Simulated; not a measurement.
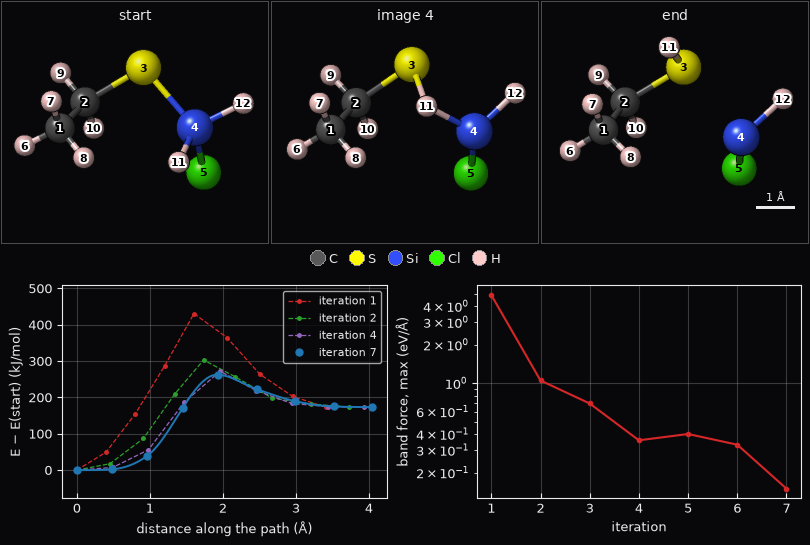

NEB run on C₂H₇ClSSi. Images are numbered from 0 (start) to 8 (end). The plot follows the band through its iterations. A ball-and-stick model, seen from a free direction.

Method: UKS B3LYP-D4/6-31G*. Settings: 7 movable images; climbing image; force threshold 0.2 eV/Å; iteration limit 60; starting path through a guess of the saddle point.

### Judge this run.

The run is converged, with reservations. The band converged in 7 iterations. The largest component of the band force went from 4.9 to 0.15 eV/Å. The climbing image converged on the top of the path. Its curvatures weren't checked. The force threshold is loose. The first iteration put the highest image at 430.9 kJ/mol. The highest point, image 4, lies 262.8 kJ/mol above the start and 89.2 kJ/mol above the end; the end is at +173.6 kJ/mol relative to the start.

Timing: the B3LYP-D4/6-31G* path search behind this (12 atoms in its input) needed 1.7 min of wall time on 2 threads of AMD EPYC 9R45 (Zen 5), with a peak memory of 0.4 GiB. The host was shared, so the time is rough. The program was a development build.
